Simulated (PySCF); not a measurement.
# C2H7BF2OSi (SMILES COC[SiH2]B(F)F): what the fields show

Input

```
{"job": {"kind": "uv", "xc": "PBE0", "basis": "def2-SVPD", "nstates": 6, "ntriplets": 2}, "charge": 0, "multiplicity": 1}
C     -1.769554    -1.364555     0.543037
O     -0.693190    -0.686716    -0.050273
C     -0.549141     0.650983     0.396335
Si     0.958596     1.289277    -0.596493
B      2.386952    -0.082839    -0.448347
F      3.000826    -0.628430    -1.481342
F      2.843243    -0.552330     0.697739
H     -2.720924    -0.864597     0.321831
H     -1.780609    -2.369668     0.125537
H     -1.647950    -1.421604     1.632152
H     -0.381924     0.672379     1.482353
H     -1.467044     1.219014     0.199833
H      0.508751     1.534431    -1.972402
H      1.311289     2.604184    -0.032049
```

Run with:

```sh
OMP_NUM_THREADS=1 python probes_run.py task.json out
```

Geometry: GFN2-xTB.

These are results of PySCF 2.14.0, PBE0/def2-SVPD, SCF density, gas phase, not measurements.

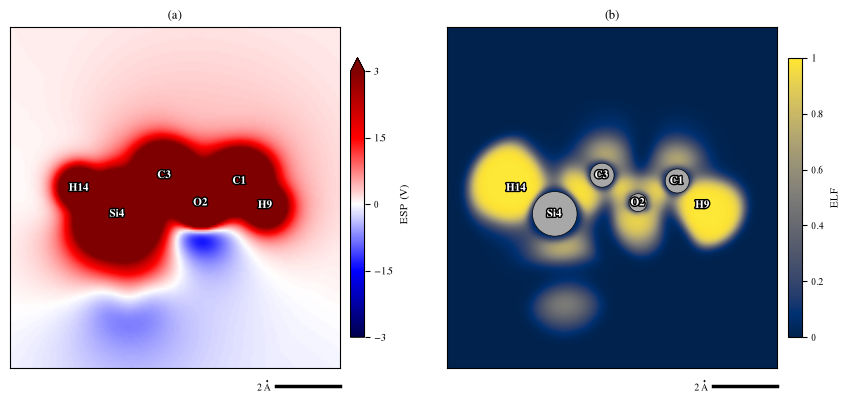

Figure 1. (a) molecular electrostatic potential; (b) ELF on the plane of atoms O2, C1 and H9. Grey discs cover the atomic cores in the ELF map.

> Interpret the plot.

- The plane passes through C, O, Si and H nuclei.
- C–O (1.40 Å): the ELF peaks at about 0.90 between the atoms (a polar covalent bond).
- C–Si (1.91 Å): the ELF peaks at about 1 between the atoms (localised, covalent bonding).
- C–H (1.09 Å): the ELF climbs to about 1 towards the hydrogen, as it does in any bond to H: a covalent bond by its length.
- Si–H (1.47 Å): the ELF climbs to about 1 towards the hydrogen.
- The ELF also peaks beside O2, away from the bonds: lone-pair regions.
- In this plane, outside the dense part of the molecule, the potential is most negative (−1.4 V) near O2.

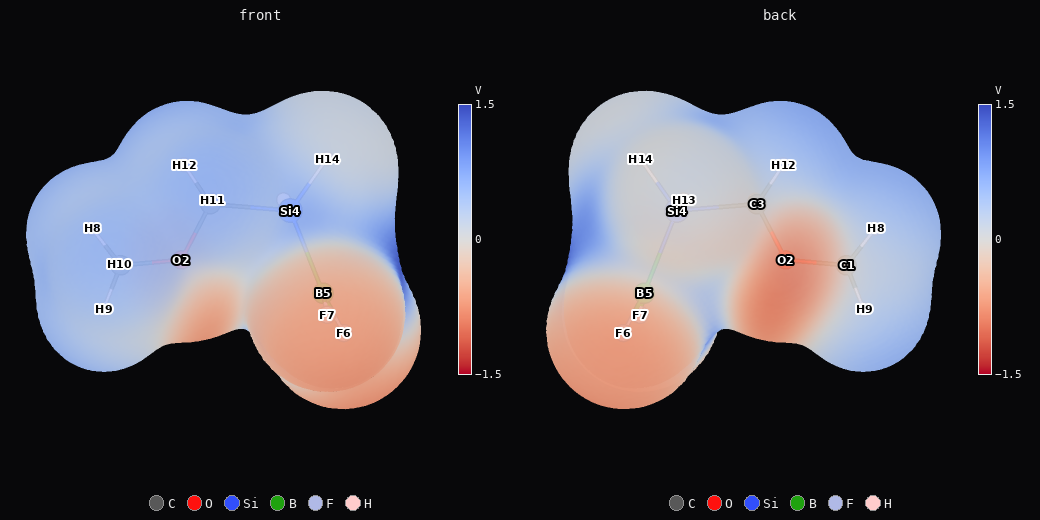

Figure 2. The molecular electrostatic potential painted on the density surface at 0.001 e/bohr³, seen from the front and from behind; red is negative and blue positive.

> Which sites attract a positive test charge, and which a negative one?

A positive charge is drawn to the negative regions and a negative charge to the positive ones. The most negative region (about −0.9 V) lies over O2, the most positive (about +1.3 V) over B5.

Timing: the TDDFT PBE0/def2-SVPD run behind this (14 atoms in its input) took 23 s (wall time) on one thread of AMD EPYC 9R14, with a peak memory of 0.86 GiB. The host was shared with other jobs, which can slow a run.
